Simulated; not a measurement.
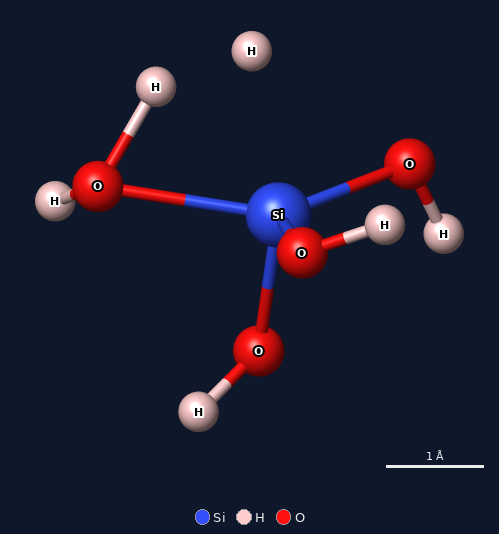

The input geometry (ball-and-stick view, seen at a tilt). Bond lengths as drawn: H–O 0.96 to 1.19 Å and O–Si 1.65 to 1.89 Å.

# SiH$_{6}$O$_{4}$: molecular dynamics (part 1 of 3)

- system: SiH$_{6}$O$_{4}$
- method: RKS PBE0/def2-SVP

It belongs to a series of runs on one base structure; here: dynamics from the highest image of the converged band.

Input file
```yaml
crystal:
  periodic: [false, false, false]
  atoms:
    - { symbol: Si, position_ang: [0.107136, -0.186972, 0.00621] }
    - { symbol: H, position_ang: [1.386353, 0.665022, -0.774539] }
    - { symbol: O, position_ang: [0.802921, -0.352006, 1.495298] }
    - { symbol: O, position_ang: [-1.525797, -0.585379, 0.092689] }
    - { symbol: O, position_ang: [0.504669, -1.375392, -1.094158] }
    - { symbol: H, position_ang: [0.730243, 1.453917, -0.521943] }
    - { symbol: O, position_ang: [-0.275652, 1.658071, 0.082132] }
    - { symbol: H, position_ang: [1.506867, -1.006542, 1.523724] }
    - { symbol: H, position_ang: [-1.994501, -0.170447, 0.823438] }
    - { symbol: H, position_ang: [-0.218014, -2.013234, -1.156699] }
    - { symbol: H, position_ang: [-1.024325, 1.912761, -0.476151] }
basis:
  gaussian: { orbitals: def2-SVP }
hamiltonian:
  xc: pbe0
md:
  timestep: 0.5
  n_steps: 114
  ensemble: nve
  temperature: 300.0
  initial_velocities: maxwell_boltzmann
  seed: 4897
```

Run on 2 threads of Intel Xeon @ 2.80GHz (Skylake/Cascade Lake), 24 GiB of memory available, shared host.

Launched with:
```bash
dft run input.yaml --threads 2 --pin off --max-ram 3072MiB --backend cpu --events-out ev --progress --plain --runs-dir out
```

Log
```
Engine: dft, x86_64-unknown-linux-gnu
Functional definition: PBE0
  parameter a = 0.25
  parameter kappa = 0.804
  parameter beta = 0.06672455060314922
  exchange = (1 - a)*pbe_x(kappa = kappa, mu = beta*pi^2/3) + a*exact_x
  correlation = pbe_c(beta = beta)
1059 factors; integrals over basis functions are off by at most 4.0e-4 eV
mean field evaluation 1: about -16133.3957 eV, gradient 8.2e1 eV
mean field evaluation 2: about -16122.4370 eV, gradient 1.1e2 eV
mean field evaluation 4: about -16144.6569 eV, gradient 3.7e0 eV
mean field evaluation 8: about -16144.6797 eV, gradient 4.9e-2 eV
mean field -16144.67971497 eV, -593.3060362682 hartree, gradient 2.6e-5 eV, S^2 0.000000; 0 other end points of the search recorded, 0 dependent functions left out
the calculation of the forces begins
reference -16144.67973833 eV, -593.3060371268 hartree; 26, 26 occupied and 78, 78 virtual orbitals, 1059 factors
md step     0: t =     0.00 fs  T =   300.0 K  F+E_penalty+E_count = -16144.67971497 eV  E_kin = 0.349002 eV  conserved = -16144.33071297 eV  (24 SCF iters)
these checks for a lower state are left out or cut short: starts, cluster_reference, orbital_swaps, neighbouring_geometries, increment
1059 factors; integrals over basis functions are off by at most 4.0e-4 eV
mean field evaluation 16: about -16144.6729 eV, gradient 1.3e0 eV
mean field -16144.67569201 eV, -593.3058884270 hartree, gradient 2.1e-5 eV, S^2 0.000000; 0 other end points of the search recorded, 0 dependent functions left out
the calculation of the forces begins
reference -16144.67571542 eV, -593.3058892873 hartree; 26, 26 occupied and 78, 78 virtual orbitals, 1059 factors
md step     1: t =     0.50 fs  T =   296.6 K  F+E_penalty+E_count = -16144.67569201 eV  E_kin = 0.345071 eV  conserved = -16144.33062098 eV  (24 SCF iters)
[... from here on the SCF iterations and repeated set-up lines of each step are left out, up to the last step ...]
md step     2: t =     1.00 fs  T =   287.0 K  F+E_penalty+E_count = -16144.66425110 eV  E_kin = 0.333831 eV  conserved = -16144.33042044 eV  (24 SCF iters)
md step     3: t =     1.50 fs  T =   273.5 K  F+E_penalty+E_count = -16144.64843235 eV  E_kin = 0.318230 eV  conserved = -16144.33020205 eV  (24 SCF iters)
md step     4: t =     2.00 fs  T =   259.2 K  F+E_penalty+E_count = -16144.63156916 eV  E_kin = 0.301505 eV  conserved = -16144.33006405 eV  (24 SCF iters)
md step     5: t =     2.50 fs  T =   245.6 K  F+E_penalty+E_count = -16144.61578843 eV  E_kin = 0.285734 eV  conserved = -16144.33005483 eV  (24 SCF iters)
md step     6: t =     3.00 fs  T =   233.1 K  F+E_penalty+E_count = -16144.60126530 eV  E_kin = 0.271119 eV  conserved = -16144.33014614 eV  (23 SCF iters)
md step     7: t =     3.50 fs  T =   220.4 K  F+E_penalty+E_count = -16144.58663563 eV  E_kin = 0.256378 eV  conserved = -16144.33025721 eV  (23 SCF iters)
md step     8: t =     4.00 fs  T =   206.2 K  F+E_penalty+E_count = -16144.57021689 eV  E_kin = 0.239910 eV  conserved = -16144.33030684 eV  (23 SCF iters)
md step     9: t =     4.50 fs  T =   190.0 K  F+E_penalty+E_count = -16144.55126148 eV  E_kin = 0.221008 eV  conserved = -16144.33025392 eV  (24 SCF iters)
md step    10: t =     5.00 fs  T =   172.3 K  F+E_penalty+E_count = -16144.53060936 eV  E_kin = 0.200499 eV  conserved = -16144.33010987 eV  (23 SCF iters)
md step    11: t =     5.50 fs  T =   155.2 K  F+E_penalty+E_count = -16144.51052651 eV  E_kin = 0.180599 eV  conserved = -16144.32992735 eV  (24 SCF iters)
md step    12: t =     6.00 fs  T =   141.1 K  F+E_penalty+E_count = -16144.49388099 eV  E_kin = 0.164102 eV  conserved = -16144.32977868 eV  (24 SCF iters)
md step    13: t =     6.50 fs  T =   131.8 K  F+E_penalty+E_count = -16144.48301528 eV  E_kin = 0.153291 eV  conserved = -16144.32972453 eV  (25 SCF iters)
md step    14: t =     7.00 fs  T =   128.1 K  F+E_penalty+E_count = -16144.47879945 eV  E_kin = 0.149014 eV  conserved = -16144.32978554 eV  (23 SCF iters)
md step    15: t =     7.50 fs  T =   129.3 K  F+E_penalty+E_count = -16144.48031600 eV  E_kin = 0.150387 eV  conserved = -16144.32992879 eV  (23 SCF iters)
md step    16: t =     8.00 fs  T =   133.5 K  F+E_penalty+E_count = -16144.48537732 eV  E_kin = 0.155297 eV  conserved = -16144.33008060 eV  (23 SCF iters)
md step    17: t =     8.50 fs  T =   138.8 K  F+E_penalty+E_count = -16144.49167163 eV  E_kin = 0.161511 eV  conserved = -16144.33016090 eV  (23 SCF iters)
md step    18: t =     9.00 fs  T =   144.3 K  F+E_penalty+E_count = -16144.49800251 eV  E_kin = 0.167880 eV  conserved = -16144.33012280 eV  (24 SCF iters)
md step    19: t =     9.50 fs  T =   150.5 K  F+E_penalty+E_count = -16144.50500598 eV  E_kin = 0.175026 eV  conserved = -16144.32997962 eV  (24 SCF iters)
md step    20: t =    10.00 fs  T =   159.1 K  F+E_penalty+E_count = -16144.51492668 eV  E_kin = 0.185121 eV  conserved = -16144.32980570 eV  (25 SCF iters)
md step    21: t =    10.50 fs  T =   172.6 K  F+E_penalty+E_count = -16144.53046283 eV  E_kin = 0.200761 eV  conserved = -16144.32970148 eV  (24 SCF iters)
md step    22: t =    11.00 fs  T =   192.1 K  F+E_penalty+E_count = -16144.55323022 eV  E_kin = 0.223495 eV  conserved = -16144.32973545 eV  (24 SCF iters)
md step    23: t =    11.50 fs  T =   217.3 K  F+E_penalty+E_count = -16144.58272141 eV  E_kin = 0.252819 eV  conserved = -16144.32990211 eV  (25 SCF iters)
md step    24: t =    12.00 fs  T =   246.1 K  F+E_penalty+E_count = -16144.61639214 eV  E_kin = 0.286264 eV  conserved = -16144.33012799 eV  (25 SCF iters)
md step    25: t =    12.50 fs  T =   275.5 K  F+E_penalty+E_count = -16144.65078506 eV  E_kin = 0.320465 eV  conserved = -16144.33032005 eV  (24 SCF iters)
md step    26: t =    13.00 fs  T =   303.1 K  F+E_penalty+E_count = -16144.68297333 eV  E_kin = 0.352557 eV  conserved = -16144.33041674 eV  (24 SCF iters)
md step    27: t =    13.50 fs  T =   327.6 K  F+E_penalty+E_count = -16144.71154042 eV  E_kin = 0.381129 eV  conserved = -16144.33041150 eV  (24 SCF iters)
md step    28: t =    14.00 fs  T =   349.3 K  F+E_penalty+E_count = -16144.73670477 eV  E_kin = 0.406356 eV  conserved = -16144.33034832 eV  (25 SCF iters)
md step    29: t =    14.50 fs  T =   369.1 K  F+E_penalty+E_count = -16144.75964759 eV  E_kin = 0.429350 eV  conserved = -16144.33029796 eV  (23 SCF iters)
md step    30: t =    15.00 fs  T =   387.8 K  F+E_penalty+E_count = -16144.78141664 eV  E_kin = 0.451093 eV  conserved = -16144.33032352 eV  (24 SCF iters)
md step    31: t =    15.50 fs  T =   405.3 K  F+E_penalty+E_count = -16144.80194430 eV  E_kin = 0.471498 eV  conserved = -16144.33044674 eV  (25 SCF iters)
md step    32: t =    16.00 fs  T =   420.4 K  F+E_penalty+E_count = -16144.81970647 eV  E_kin = 0.489077 eV  conserved = -16144.33062983 eV  (25 SCF iters)
md step    33: t =    16.50 fs  T =   431.1 K  F+E_penalty+E_count = -16144.83229263 eV  E_kin = 0.501505 eV  conserved = -16144.33078755 eV  (24 SCF iters)
md step    34: t =    17.00 fs  T =   435.7 K  F+E_penalty+E_count = -16144.83770477 eV  E_kin = 0.506883 eV  conserved = -16144.33082196 eV  (25 SCF iters)
md step    35: t =    17.50 fs  T =   434.2 K  F+E_penalty+E_count = -16144.83582267 eV  E_kin = 0.505149 eV  conserved = -16144.33067348 eV  (25 SCF iters)
md step    36: t =    18.00 fs  T =   428.9 K  F+E_penalty+E_count = -16144.82929530 eV  E_kin = 0.498940 eV  conserved = -16144.33035539 eV  (24 SCF iters)
md step    37: t =    18.50 fs  T =   424.1 K  F+E_penalty+E_count = -16144.82328788 eV  E_kin = 0.493320 eV  conserved = -16144.32996741 eV  (24 SCF iters)
md step    38: t =    19.00 fs  T =   424.9 K  F+E_penalty+E_count = -16144.82391936 eV  E_kin = 0.494255 eV  conserved = -16144.32966454 eV  (24 SCF iters)
md step    39: t =    19.50 fs  T =   435.2 K  F+E_penalty+E_count = -16144.83589065 eV  E_kin = 0.506306 eV  conserved = -16144.32958511 eV  (24 SCF iters)
md step    40: t =    20.00 fs  T =   456.1 K  F+E_penalty+E_count = -16144.86039698 eV  E_kin = 0.530622 eV  conserved = -16144.32977537 eV  (24 SCF iters)
md step    41: t =    20.50 fs  T =   485.1 K  F+E_penalty+E_count = -16144.89444739 eV  E_kin = 0.564285 eV  conserved = -16144.33016217 eV  (25 SCF iters)
md step    42: t =    21.00 fs  T =   517.0 K  F+E_penalty+E_count = -16144.93199144 eV  E_kin = 0.601398 eV  conserved = -16144.33059346 eV  (24 SCF iters)
md step    43: t =    21.50 fs  T =   546.1 K  F+E_penalty+E_count = -16144.96625495 eV  E_kin = 0.635341 eV  conserved = -16144.33091411 eV  (23 SCF iters)
md step    44: t =    22.00 fs  T =   568.3 K  F+E_penalty+E_count = -16144.99213259 eV  E_kin = 0.661099 eV  conserved = -16144.33103387 eV  (23 SCF iters)
md step    45: t =    22.50 fs  T =   581.6 K  F+E_penalty+E_count = -16145.00760932 eV  E_kin = 0.676655 eV  conserved = -16144.33095402 eV  (23 SCF iters)
md step    46: t =    23.00 fs  T =   587.1 K  F+E_penalty+E_count = -16145.01376893 eV  E_kin = 0.683018 eV  conserved = -16144.33075132 eV  (23 SCF iters)
md step    47: t =    23.50 fs  T =   587.2 K  F+E_penalty+E_count = -16145.01361453 eV  E_kin = 0.683080 eV  conserved = -16144.33053490 eV  (24 SCF iters)
md step    48: t =    24.00 fs  T =   584.5 K  F+E_penalty+E_count = -16145.01040367 eV  E_kin = 0.680015 eV  conserved = -16144.33038861 eV  (23 SCF iters)
md step    49: t =    24.50 fs  T =   581.1 K  F+E_penalty+E_count = -16145.00634582 eV  E_kin = 0.676007 eV  conserved = -16144.33033836 eV  (24 SCF iters)
md step    50: t =    25.00 fs  T =   577.5 K  F+E_penalty+E_count = -16145.00218608 eV  E_kin = 0.671834 eV  conserved = -16144.33035203 eV  (24 SCF iters)
md step    51: t =    25.50 fs  T =   573.6 K  F+E_penalty+E_count = -16144.99768412 eV  E_kin = 0.667317 eV  conserved = -16144.33036751 eV  (24 SCF iters)
md step    52: t =    26.00 fs  T =   569.3 K  F+E_penalty+E_count = -16144.99257769 eV  E_kin = 0.662253 eV  conserved = -16144.33032511 eV  (25 SCF iters)
md step    53: t =    26.50 fs  T =   565.0 K  F+E_penalty+E_count = -16144.98750836 eV  E_kin = 0.657313 eV  conserved = -16144.33019545 eV  (24 SCF iters)
md step    54: t =    27.00 fs  T =   562.6 K  F+E_penalty+E_count = -16144.98446744 eV  E_kin = 0.654471 eV  conserved = -16144.32999613 eV  (24 SCF iters)
md step    55: t =    27.50 fs  T =   564.5 K  F+E_penalty+E_count = -16144.98650300 eV  E_kin = 0.656711 eV  conserved = -16144.32979174 eV  (24 SCF iters)
md step    56: t =    28.00 fs  T =   573.4 K  F+E_penalty+E_count = -16144.99671119 eV  E_kin = 0.667043 eV  conserved = -16144.32966826 eV  (24 SCF iters)
md step    57: t =    28.50 fs  T =   590.7 K  F+E_penalty+E_count = -16145.01692163 eV  E_kin = 0.687233 eV  conserved = -16144.32968878 eV  (24 SCF iters)
md step    58: t =    29.00 fs  T =   616.2 K  F+E_penalty+E_count = -16145.04675108 eV  E_kin = 0.716894 eV  conserved = -16144.32985705 eV  (25 SCF iters)
md step    59: t =    29.50 fs  T =   647.7 K  F+E_penalty+E_count = -16145.08356852 eV  E_kin = 0.753455 eV  conserved = -16144.33011391 eV  (24 SCF iters)
md step    60: t =    30.00 fs  T =   681.7 K  F+E_penalty+E_count = -16145.12341369 eV  E_kin = 0.793043 eV  conserved = -16144.33037053 eV  (24 SCF iters)
md step    61: t =    30.50 fs  T =   715.0 K  F+E_penalty+E_count = -16145.16237187 eV  E_kin = 0.831817 eV  conserved = -16144.33055504 eV  (24 SCF iters)
md step    62: t =    31.00 fs  T =   745.3 K  F+E_penalty+E_count = -16145.19768166 eV  E_kin = 0.867033 eV  conserved = -16144.33064867 eV  (25 SCF iters)
md step    63: t =    31.50 fs  T =   771.4 K  F+E_penalty+E_count = -16145.22803356 eV  E_kin = 0.897346 eV  conserved = -16144.33068800 eV  (24 SCF iters)
md step    64: t =    32.00 fs  T =   792.8 K  F+E_penalty+E_count = -16145.25303005 eV  E_kin = 0.922299 eV  conserved = -16144.33073093 eV  (24 SCF iters)
md step    65: t =    32.50 fs  T =   809.3 K  F+E_penalty+E_count = -16145.27231555 eV  E_kin = 0.941507 eV  conserved = -16144.33080842 eV  (24 SCF iters)
md step    66: t =    33.00 fs  T =   820.2 K  F+E_penalty+E_count = -16145.28508287 eV  E_kin = 0.954184 eV  conserved = -16144.33089884 eV  (24 SCF iters)
md step    67: t =    33.50 fs  T =   824.7 K  F+E_penalty+E_count = -16145.29035866 eV  E_kin = 0.959418 eV  conserved = -16144.33094089 eV  (24 SCF iters)
md step    68: t =    34.00 fs  T =   822.7 K  F+E_penalty+E_count = -16145.28790565 eV  E_kin = 0.957038 eV  conserved = -16144.33086793 eV  (24 SCF iters)
md step    69: t =    34.50 fs  T =   815.4 K  F+E_penalty+E_count = -16145.27919050 eV  E_kin = 0.948539 eV  conserved = -16144.33065172 eV  (24 SCF iters)
md step    70: t =    35.00 fs  T =   805.8 K  F+E_penalty+E_count = -16145.26778857 eV  E_kin = 0.937463 eV  conserved = -16144.33032587 eV  (24 SCF iters)
md step    71: t =    35.50 fs  T =   798.5 K  F+E_penalty+E_count = -16145.25885505 eV  E_kin = 0.928870 eV  conserved = -16144.32998480 eV  (24 SCF iters)
md step    72: t =    36.00 fs  T =   797.6 K  F+E_penalty+E_count = -16145.25768883 eV  E_kin = 0.927937 eV  conserved = -16144.32975137 eV  (24 SCF iters)
md step    73: t =    36.50 fs  T =   806.4 K  F+E_penalty+E_count = -16145.26786599 eV  E_kin = 0.938140 eV  conserved = -16144.32972554 eV  (24 SCF iters)
md step    74: t =    37.00 fs  T =   825.0 K  F+E_penalty+E_count = -16145.28971567 eV  E_kin = 0.959779 eV  conserved = -16144.32993672 eV  (24 SCF iters)
md step    75: t =    37.50 fs  T =   850.6 K  F+E_penalty+E_count = -16145.31985667 eV  E_kin = 0.989530 eV  conserved = -16144.33032690 eV  (24 SCF iters)
md step    76: t =    38.00 fs  T =   877.9 K  F+E_penalty+E_count = -16145.35206691 eV  E_kin = 1.021294 eV  conserved = -16144.33077333 eV  (24 SCF iters)
md step    77: t =    38.50 fs  T =   900.9 K  F+E_penalty+E_count = -16145.37917363 eV  E_kin = 1.048039 eV  conserved = -16144.33113461 eV  (24 SCF iters)
md step    78: t =    39.00 fs  T =   914.6 K  F+E_penalty+E_count = -16145.39526153 eV  E_kin = 1.063959 eV  conserved = -16144.33130252 eV  (24 SCF iters)
md step    79: t =    39.50 fs  T =   916.5 K  F+E_penalty+E_count = -16145.39739102 eV  E_kin = 1.066149 eV  conserved = -16144.33124156 eV  (24 SCF iters)
md step    80: t =    40.00 fs  T =   907.0 K  F+E_penalty+E_count = -16145.38620136 eV  E_kin = 1.055201 eV  conserved = -16144.33099999 eV  (23 SCF iters)
md step    81: t =    40.50 fs  T =   889.3 K  F+E_penalty+E_count = -16145.36522831 eV  E_kin = 1.034550 eV  conserved = -16144.33067827 eV  (23 SCF iters)
md step    82: t =    41.00 fs  T =   867.3 K  F+E_penalty+E_count = -16145.33937039 eV  E_kin = 1.008989 eV  conserved = -16144.33038110 eV  (23 SCF iters)
md step    83: t =    41.50 fs  T =   845.1 K  F+E_penalty+E_count = -16145.31326599 eV  E_kin = 0.983091 eV  conserved = -16144.33017466 eV  (25 SCF iters)
md step    84: t =    42.00 fs  T =   825.3 K  F+E_penalty+E_count = -16145.29023081 eV  E_kin = 0.960159 eV  conserved = -16144.33007216 eV  (24 SCF iters)
md step    85: t =    42.50 fs  T =   809.7 K  F+E_penalty+E_count = -16145.27197275 eV  E_kin = 0.941921 eV  conserved = -16144.33005146 eV  (23 SCF iters)
md step    86: t =    43.00 fs  T =   798.4 K  F+E_penalty+E_count = -16145.25890164 eV  E_kin = 0.928829 eV  conserved = -16144.33007268 eV  (24 SCF iters)
md step    87: t =    43.50 fs  T =   791.4 K  F+E_penalty+E_count = -16145.25073944 eV  E_kin = 0.920644 eV  conserved = -16144.33009547 eV  (24 SCF iters)
md step    88: t =    44.00 fs  T =   788.3 K  F+E_penalty+E_count = -16145.24714679 eV  E_kin = 0.917053 eV  conserved = -16144.33009407 eV  (24 SCF iters)
md step    89: t =    44.50 fs  T =   789.2 K  F+E_penalty+E_count = -16145.24812211 eV  E_kin = 0.918052 eV  conserved = -16144.33006989 eV  (24 SCF iters)
md step    90: t =    45.00 fs  T =   794.2 K  F+E_penalty+E_count = -16145.25397642 eV  E_kin = 0.923920 eV  conserved = -16144.33005657 eV  (25 SCF iters)
md step    91: t =    45.50 fs  T =   803.5 K  F+E_penalty+E_count = -16145.26482222 eV  E_kin = 0.934714 eV  conserved = -16144.33010869 eV  (25 SCF iters)
md step    92: t =    46.00 fs  T =   816.2 K  F+E_penalty+E_count = -16145.27976426 eV  E_kin = 0.949492 eV  conserved = -16144.33027215 eV  (24 SCF iters)
md step    93: t =    46.50 fs  T =   830.1 K  F+E_penalty+E_count = -16145.29624373 eV  E_kin = 0.965695 eV  conserved = -16144.33054895 eV  (24 SCF iters)
md step    94: t =    47.00 fs  T =   841.7 K  F+E_penalty+E_count = -16145.31007473 eV  E_kin = 0.979203 eV  conserved = -16144.33087213 eV  (24 SCF iters)
md step    95: t =    47.50 fs  T =   847.0 K  F+E_penalty+E_count = -16145.31649967 eV  E_kin = 0.985376 eV  conserved = -16144.33112339 eV  (24 SCF iters)
md step    96: t =    48.00 fs  T =   843.1 K  F+E_penalty+E_count = -16145.31200951 eV  E_kin = 0.980827 eV  conserved = -16144.33118275 eV  (24 SCF iters)
md step    97: t =    48.50 fs  T =   829.6 K  F+E_penalty+E_count = -16145.29612648 eV  E_kin = 0.965134 eV  conserved = -16144.33099266 eV  (24 SCF iters)
md step    98: t =    49.00 fs  T =   809.4 K  F+E_penalty+E_count = -16145.27220960 eV  E_kin = 0.941616 eV  conserved = -16144.33059364 eV  (24 SCF iters)
md step    99: t =    49.50 fs  T =   788.0 K  F+E_penalty+E_count = -16145.24678744 eV  E_kin = 0.916680 eV  conserved = -16144.33010740 eV  (24 SCF iters)
md step   100: t =    50.00 fs  T =   771.9 K  F+E_penalty+E_count = -16145.22762269 eV  E_kin = 0.897926 eV  conserved = -16144.32969679 eV  (24 SCF iters)
md step   101: t =    50.50 fs  T =   766.5 K  F+E_penalty+E_count = -16145.22117833 eV  E_kin = 0.891671 eV  conserved = -16144.32950696 eV  (24 SCF iters)
md step   102: t =    51.00 fs  T =   774.3 K  F+E_penalty+E_count = -16145.23039087 eV  E_kin = 0.900781 eV  conserved = -16144.32960985 eV  (24 SCF iters)
md step   103: t =    51.50 fs  T =   793.9 K  F+E_penalty+E_count = -16145.25359892 eV  E_kin = 0.923629 eV  conserved = -16144.32997001 eV  (24 SCF iters)
md step   104: t =    52.00 fs  T =   820.6 K  F+E_penalty+E_count = -16145.28510977 eV  E_kin = 0.954653 eV  conserved = -16144.33045629 eV  (25 SCF iters)
md step   105: t =    52.50 fs  T =   847.8 K  F+E_penalty+E_count = -16145.31720483 eV  E_kin = 0.986304 eV  conserved = -16144.33090063 eV  (24 SCF iters)
md step   106: t =    53.00 fs  T =   869.5 K  F+E_penalty+E_count = -16145.34271134 eV  E_kin = 1.011540 eV  conserved = -16144.33117113 eV  (24 SCF iters)
md step   107: t =    53.50 fs  T =   881.8 K  F+E_penalty+E_count = -16145.35704671 eV  E_kin = 1.025826 eV  conserved = -16144.33122067 eV  (24 SCF iters)
md step   108: t =    54.00 fs  T =   883.6 K  F+E_penalty+E_count = -16145.35899211 eV  E_kin = 1.027900 eV  conserved = -16144.33109168 eV  (24 SCF iters)
md step   109: t =    54.50 fs  T =   876.1 K  F+E_penalty+E_count = -16145.35010800 eV  E_kin = 1.019226 eV  conserved = -16144.33088154 eV  (24 SCF iters)
md step   110: t =    55.00 fs  T =   861.8 K  F+E_penalty+E_count = -16145.33330676 eV  E_kin = 1.002623 eV  conserved = -16144.33068380 eV  (24 SCF iters)
md step   111: t =    55.50 fs  T =   843.2 K  F+E_penalty+E_count = -16145.31144614 eV  E_kin = 0.980908 eV  conserved = -16144.33053856 eV  (24 SCF iters)
md step   112: t =    56.00 fs  T =   822.0 K  F+E_penalty+E_count = -16145.28671621 eV  E_kin = 0.956297 eV  conserved = -16144.33041875 eV  (24 SCF iters)
md step   113: t =    56.50 fs  T =   800.1 K  F+E_penalty+E_count = -16145.26102083 eV  E_kin = 0.930754 eV  conserved = -16144.33026733 eV  (24 SCF iters)
these checks for a lower state are left out or cut short: starts, cluster_reference, orbital_swaps, neighbouring_geometries, increment
1060 factors; integrals over basis functions are off by at most 4.0e-4 eV
mean field -16145.23677872 eV, -593.3265079834 hartree, gradient 1.7e-5 eV, S^2 0.000000; 0 other end points of the search recorded, 0 dependent functions left out
the calculation of the forces begins
reference -16145.23680381 eV, -593.3265089053 hartree; 26, 26 occupied and 78, 78 virtual orbitals, 1060 factors
1060 factors; integrals over basis functions are off by at most 4.0e-4 eV
mean field evaluation 672: about -16145.2368 eV, gradient 1.7e-5 eV
mean field -16145.23677872 eV, -593.3265079834 hartree, gradient 1.7e-5 eV, S^2 0.000000; 1 other end points of the search recorded, 0 dependent functions left out
the calculation of the forces begins
reference -16145.23680381 eV, -593.3265089053 hartree; 26, 26 occupied and 78, 78 virtual orbitals, 1060 factors
md step   114: t =    57.00 fs  T =   779.4 K  F+E_penalty+E_count = -16145.23677872 eV  E_kin = 0.906718 eV  conserved = -16144.33006116 eV  (25 SCF iters)
```

Timing: the PBE0/def2-SVP dynamics run behind this (11 atoms in its input) took 4.7 min (wall time) on 2 threads of Intel Xeon at 2.8 GHz (Skylake/Cascade Lake). The machine was shared with other jobs. The program was a development build.
